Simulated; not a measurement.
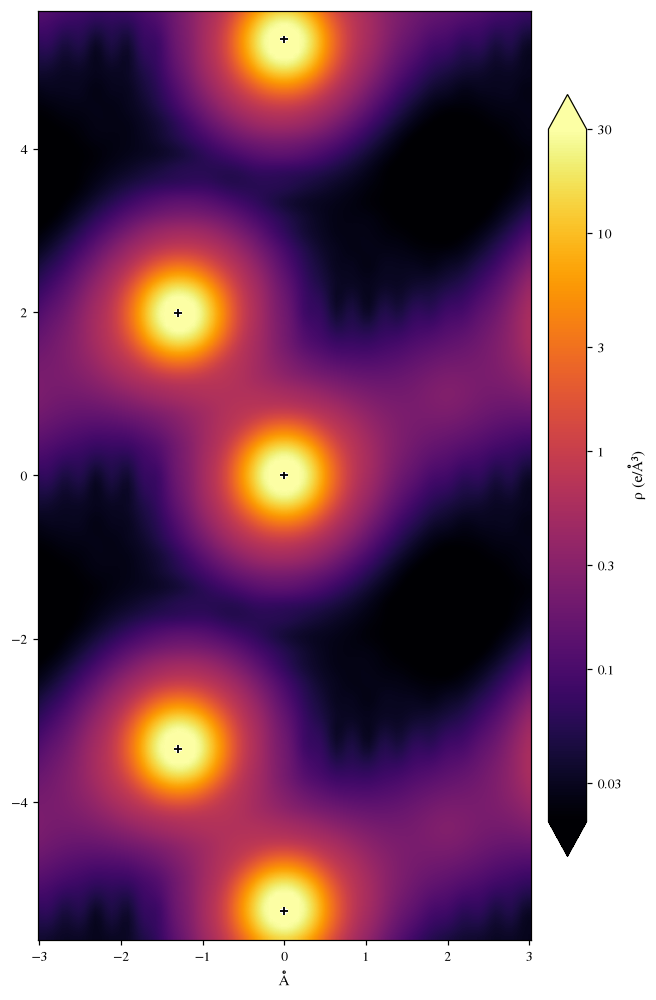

The valence electron density on a plane through atoms (crosses mark nuclei in the plane).

Level of theory: DFT PBE, scalar-relativistic, plane waves, PAW.

Candidates:
A. Al₃N, a = 3.03 Å, b = 3.03 Å, c = 43.01 Å, α = 90.00°, β = 90.00°, γ = 120.00°. Space group R3m; a generated structure, not necessarily the stable one; changed on purpose from its base cell (the structure that the rattled cell fell into).
B. GaSe₄, a = 5.34 Å, b = 5.34 Å, c = 9.74 Å, α = 90.00°, β = 90.00°, γ = 90.00°. Space group P-42₁c; a cell that goes back to a database of computed crystals (as listed there, or changed since), not necessarily the ambient phase; a generated structure, not necessarily the stable one.
C. Zn₂O₅, a = 3.17 Å, b = 3.17 Å, c = 8.76 Å, α = 90.00°, β = 90.00°, γ = 120.00°. Space group P-3m1; a generated structure, not necessarily the stable one.

Q: Which system is this?

A: Candidate B: GaSe₄ on the (001) plane of the conventional cell, which holds Se. Se–Se (2.38 Å): the density is about 0.65 e/Å³ at the midpoint.

Wall times: PBE single point (7 atoms), 92 s; PBE cell relaxation (2 runs, 8 to 10 atoms), 3.2 to 23 min each. They ran on one thread of Intel Xeon at 2.7 GHz. This isn't a like-for-like benchmark. The hosts were shared with other jobs. The program was a development build.
